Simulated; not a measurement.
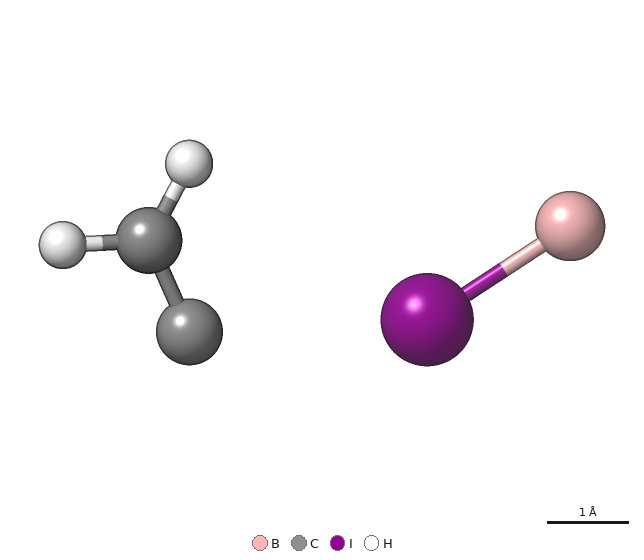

The picture shows a molecular structure as a ball-and-stick model. Every bond is drawn as one stick, whatever its order.

Computed geometry: PBE0-D4/def2-TZVP optimisation. No frequency run is at hand to confirm it as a minimum.

Describe the molecule.

The species is C₂H₂BI. Judged by distances it falls into 2 fragments: BI, C2H2. The point group is Cs. All atoms lie on one plane. Coordination: 1 C trigonal planar.

Cost: the PBE0-D4/def2-TZVP run behind this (6 atoms in its input) took 56 s of wall time on 2 threads of Arm Neoverse V2. The host was shared with other jobs. The program was a development build.
